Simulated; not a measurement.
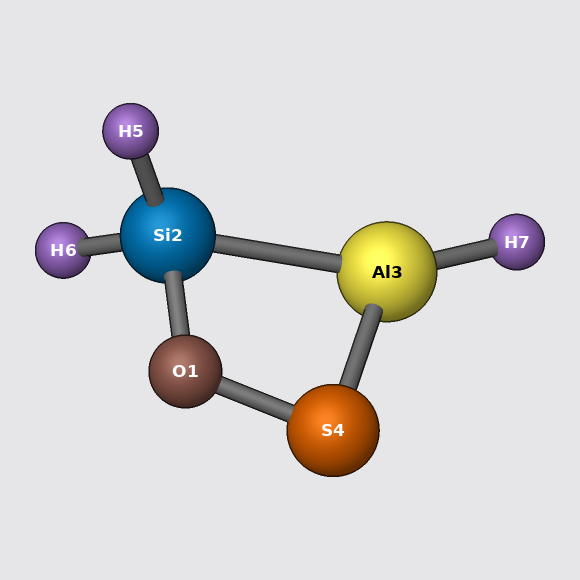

The questions are on Mulliken charges. Computed geometry: PBE0-D4/def2-TZVP optimisation. No frequency run is at hand to confirm it as a minimum. Properties computed with RKS PBE0-D4/def2-TZVP.

Give the Mulliken charges atom by atom.

```csv
atom,value (e)
O1,−0.35
Si2,0.19
Al3,0.30
S4,−0.04
H5,−0.02
H6,−0.02
H7,−0.06
```

Mulliken values depend strongly on the basis set and can even reverse the polarity of a bond.

The PBE0-D4/def2-TZVP relaxation behind this (7 atoms in its input) needed 34 s of wall time on 2 threads of Arm Neoverse V2. The host was shared, and the program was a development build.
